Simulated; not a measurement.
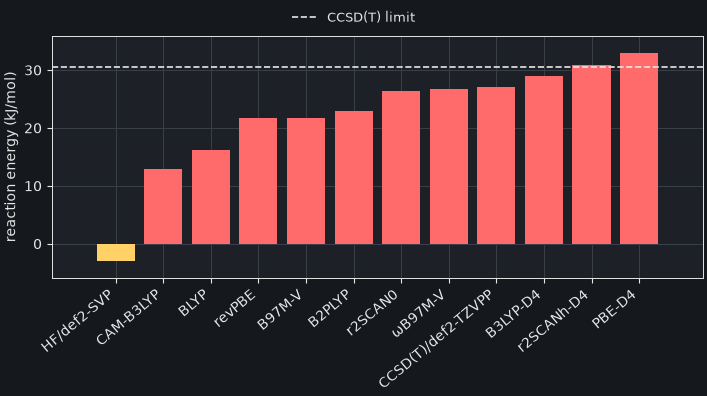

Electronic reaction energy of C₂H₈GeS (C[S][GeH2][CH3]) + H₂ ([H][H]) → CH₆Ge ([CH3][GeH3]) + CH₄S (CS) (SMILES in brackets) at several levels (functionals in def2-TZVPP unless a basis is named), isolated molecules at PBE0-D4 triple-zeta geometries, minima by their frequencies, no zero-point or thermal terms. The line is frozen-core CCSD(T) at the basis limit (MP2 extrapolated from triple and quadruple zeta, plus CCSD(T) less MP2 in a smaller set). B2PLYP holds a correlation term that converges slowly with the basis, so part of the distance to the limit is basis error. No dispersion term is added to CAM-B3LYP, BLYP, revPBE, B2PLYP and r2SCAN0. The distance of HF/def2-SVP and CCSD(T)/def2-TZVPP to the limit includes basis error.

What range do the values span, the line included?

From −3.1 kJ/mol (HF/def2-SVP) to 33.0 kJ/mol (PBE-D4).

Give the values.

| level | kJ/mol | less CCSD(T) limit |
| --- | --- | --- |
| HF/def2-SVP | −3.1 | −33.6 |
| CAM-B3LYP | 12.8 | −17.7 |
| BLYP | 16.1 | −14.4 |
| revPBE | 21.8 | −8.8 |
| B97M-V | 21.8 | −8.8 |
| B2PLYP | 23.0 | −7.6 |
| r2SCAN0 | 26.3 | −4.2 |
| ωB97M-V | 26.8 | −3.8 |
| CCSD(T)/def2-TZVPP | 27.1 | −3.4 |
| B3LYP-D4 | 29.0 | −1.6 |
| r2SCANh-D4 | 30.9 | 0.3 |
| PBE-D4 | 33.0 | 2.5 |
| CCSD(T) limit | 30.6 | 0.0 |

Caveats: no scalar relativity up to krypton; outer-core shells are correlated without core-valence functions, which makes the correlated values less sure; one conformer of each flexible molecule.
